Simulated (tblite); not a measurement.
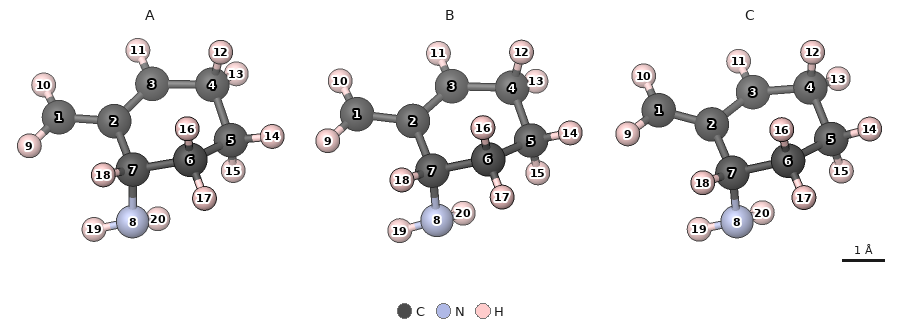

3 geometries from one relaxation of C₇H₁₂N (multiplicity 2), in shuffled order. Style: ball-and-stick. Shown at a tilt.

All numbers below come from tblite, GFN2-xTB geometry optimisation, gas phase. 

Question: Order the frames from highest to lowest energy.

Answer: C, B, A. They are steps 0, 20, 77, at +0.252 eV, +0.026 eV relative to the last. After 77 geometry steps the energy has fallen by 0.252 eV. The largest move after the best rigid fit is that of H9, 0.48 Å. By element the largest moves are H 0.48 Å, C 0.33 Å, N 0.20 Å. Some distances before and after: C2–C3 1.456 → 1.381 Å, C1–C2 1.332 → 1.375 Å, C6–H16 1.112 → 1.092 Å, C4–C5 1.540 → 1.526 Å. Bond angles that change, for instance: C1–C2–C7 122.1° → 117.9°, C2–C3–C4 121.1° → 124.7°, H16–C6–H17 105.5° → 108.5°. Cost: 0.38 s on 1 thread of INTEL(R) XEON(R) PLATINUM 8581C CPU @ 2.30GHz (shared host).

Hardware used: one thread of Intel Xeon Platinum 8581C. The machine was shared with other jobs.
